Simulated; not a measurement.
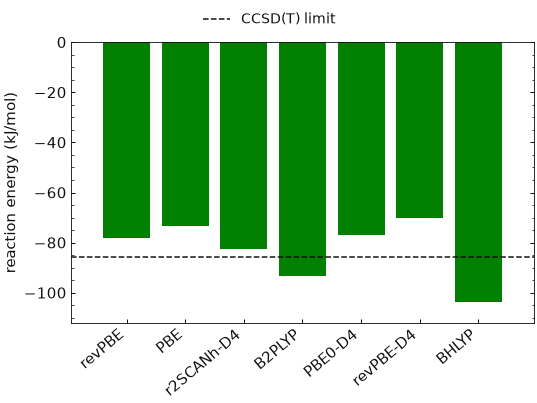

Electronic reaction energy of GaSiNH₆S (N[SiH](S)[GaH2]) + H₂S (S) → GaH₃S ([SH][GaH2]) + SiNH₅S (N[SiH2]S) (SMILES in brackets) at several levels (functionals in def2-TZVPP unless a basis is named), isolated molecules at PBE0-D4 triple-zeta geometries, minima by their frequencies, no zero-point or thermal terms. The line is frozen-core CCSD(T) at the basis limit (MP2 extrapolated from triple and quadruple zeta, plus CCSD(T) less MP2 in a smaller set). B2PLYP holds a correlation term that converges slowly with the basis, so part of the distance to the limit is basis error. No dispersion term is added to revPBE, PBE, B2PLYP and BHLYP.

### What do zero-point energy and temperature add?

Zero-point change 3.0 kJ/mol; at 298.15 K and 1 bar the CCSD(T) limit plus thermal terms gives an enthalpy of reaction of −85.2 and a free energy of −90.5 kJ/mol (harmonic PBE0-D4 modes, ideal gas).

### Give the values.

| level | kJ/mol | less CCSD(T) limit |
| --- | --- | --- |
| revPBE | −78.3 | 7.4 |
| PBE | −73.2 | 12.6 |
| r2SCANh-D4 | −82.7 | 3.0 |
| B2PLYP | −93.4 | −7.7 |
| PBE0-D4 | −77.1 | 8.6 |
| revPBE-D4 | −70.1 | 15.7 |
| BHLYP | −103.8 | −18.0 |
| CCSD(T) limit | −85.7 | 0.0 |

Known limits of this run: no scalar relativity up to krypton; outer-core shells are correlated without core-valence functions, which makes the correlated values less sure.
